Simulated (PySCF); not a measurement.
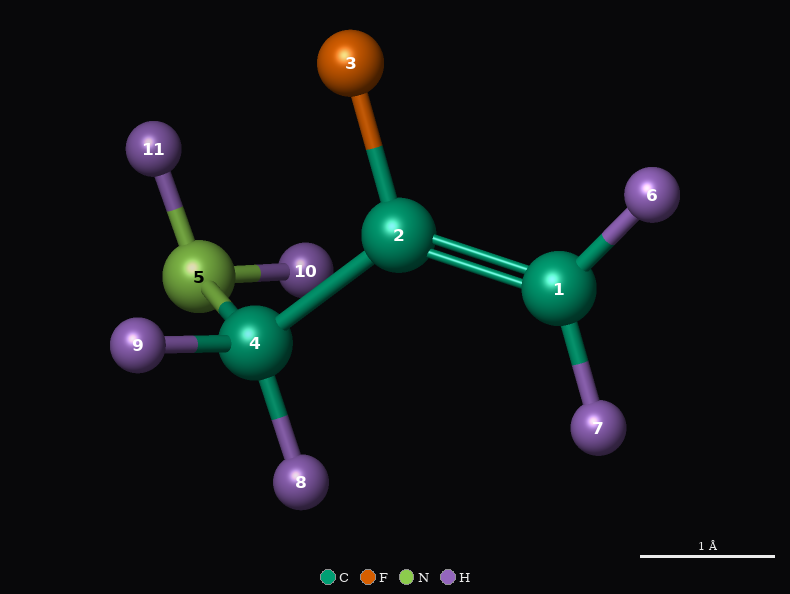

The view is orthographic, and the bar gives the scale. Computed geometry: PBE0-D3(BJ)/def2-SVP optimisation. No frequency run is at hand to confirm it as a minimum.

Give an XYZ file in the frame of the picture: x to the right, y up, z towards the viewer, origin at the mean of the atomic positions.

```xyz
11
C3H6FN
C    1.52  -0.07   0.97
C    0.32   0.33   0.55
F   -0.04   1.62   0.68
C   -0.75  -0.47  -0.11
N   -1.17   0.02  -1.40
H    2.22   0.63   1.43
H    1.82  -1.11   0.85
H   -0.41  -1.52  -0.20
H   -1.63  -0.49   0.56
H   -0.37   0.07  -2.03
H   -1.51   0.98  -1.30
```

The PBE0-D3(BJ)/def2-SVP geometry optimisation behind this (11 atoms in its input) took 17 s (wall time) on one thread (processor not recorded).
